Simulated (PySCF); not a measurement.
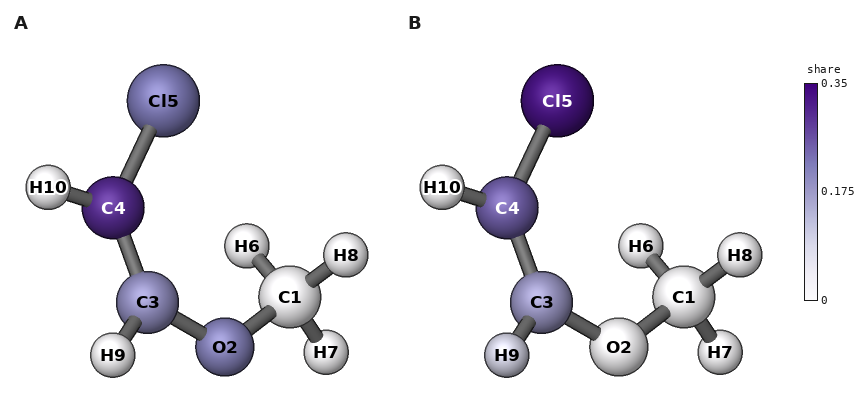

Each panel colours the atoms by their Löwdin share in one orbital (up to four of the largest shares; other atoms are shown as zero). Geometry: a frame of a GFN2-xTB molecular-dynamics simulation, not a minimum. Computed with PBE0/def2-SVPD (PySCF 2.14.0).

Question: The panels show the HOMO, LUMO, in some order. Which is which?

Answer: A: HOMO, −6.71 eV; C4 0.30, Cl5 0.22, O2 0.21, C3 0.19
B: LUMO, 0.25 eV; Cl5 0.33, C4 0.25, C3 0.18, H9 0.09

Run time: the TDDFT PBE0/def2-SVPD run behind this (10 atoms in its input) took 5.1 s (wall time) on one thread of AMD EPYC 9B45, with a peak memory of 0.63 GiB. The host was shared with other jobs, which can slow a run.
